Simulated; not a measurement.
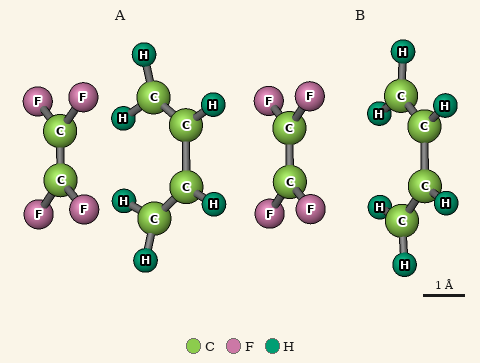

Two geometries of C6H6F4 (started from a transition state, displaced along its imaginary mode), drawn at one scale. One is the start of a relaxation, the other its converged end. The picture is a ball-and-stick view, seen face on.

Level of theory: RKS PBE0-D4/def2-TZVP. Settings: force threshold 0.005 eV/Å; at most 200 steps.

### Which of the two is the end point?

Structure B is the relaxed one. The largest moves after the best rigid fit, 0.60 Å, are those of H atoms. Largest moves by element: H 0.60 Å, F 0.47 Å, C 0.41 Å. Some distances before and after: C–C 1.202 → 1.319 Å, C–C 1.512 → 1.463 Å, C–C 1.285 → 1.331 Å, C–F 1.355 → 1.311 Å. Bond angles that change, for instance: F–C–F 109.9° → 113.3°, H–C–H 113.5° → 116.7°, C–C–C 124.4° → 126.8°. The energy falls by 1.355 eV in 12 accepted moves (13 points after the start). Largest force component: 8.5 eV/Å at the start, 0.0021 eV/Å at the end. The line search rejected the trial step at point 4 of the run, counted from 0.

Limits of the set-up: the start holds two separate molecules, 2.4 Å apart at their closest, whose relative position is a soft coordinate.

The PBE0-D4/def2-TZVP run behind this (16 atoms in its input) took 23 s of wall time on one NVIDIA H100 GPU, with 3 threads (processor not recorded). The GPU was shared, so the time is rough. The program was a development build.
